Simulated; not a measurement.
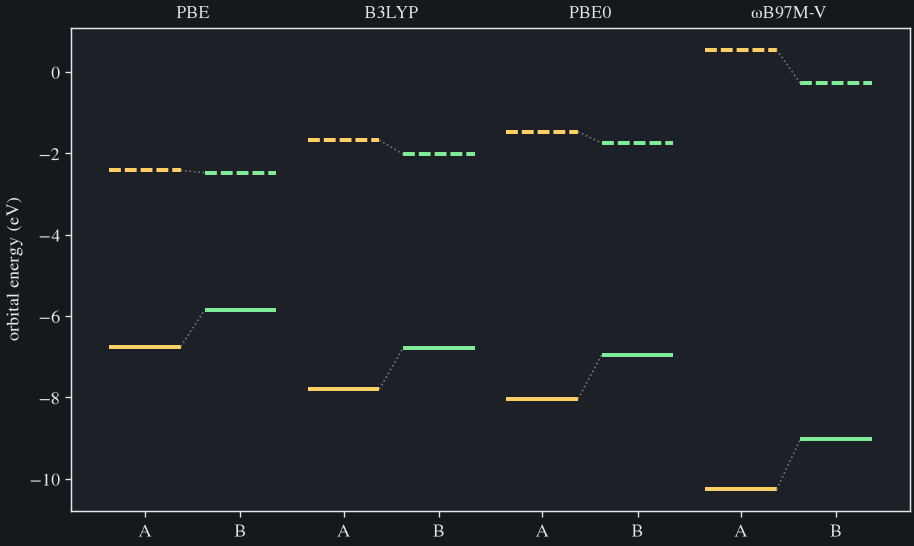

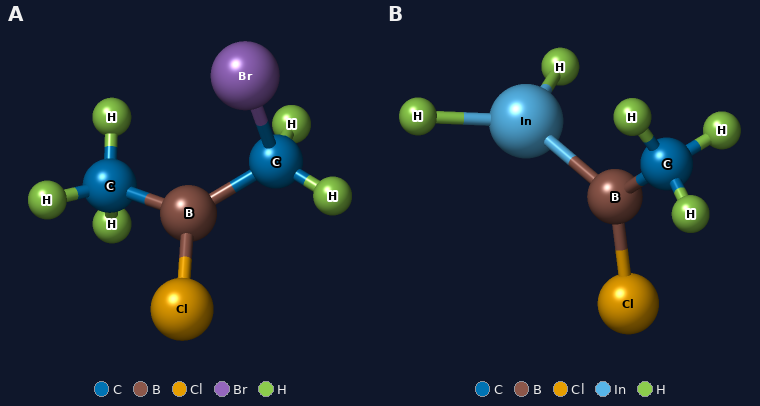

One change: A, C₂H₅BBrCl (SMILES CB(Cl)CBr), becomes B, CH₅BClIn (SMILES C[B](Cl)[InH2]). CH₂Br (bound through C) on B is replaced by InH₂. HOMO (solid) and LUMO (dashed) computed in def2-TZVPP at PBE0-D4/def2-TZVP geometries, both minima by their frequencies, gas phase. Empty levels above zero depend strongly on the basis.

Question: What does the change do to HOMO and LUMO?

Answer: PBE: the HOMO rises by 0.90 eV, the LUMO falls by 0.06 eV, and the separation goes from 4.33 to 3.37 eV. B3LYP: the HOMO rises by 1.02 eV, the LUMO falls by 0.35 eV, and the separation goes from 6.12 to 4.75 eV. PBE0: the HOMO rises by 1.09 eV, the LUMO falls by 0.28 eV, and the separation goes from 6.57 to 5.20 eV. ωB97M-V: the HOMO rises by 1.23 eV, the LUMO falls by 0.83 eV, and the separation goes from 10.81 to 8.75 eV.

Question: Do the functionals agree on the effect?

Answer: They agree on the direction for both levels; the HOMO shift lies between 0.90 and 1.23 eV and the LUMO shift between −0.83 and −0.06 eV, while the separations themselves differ by up to 6.5 eV between functionals.

Known limits of this run: core potentials past krypton; spin-orbit coupling is left out, and with In it can shift these values; one conformer of each flexible molecule.
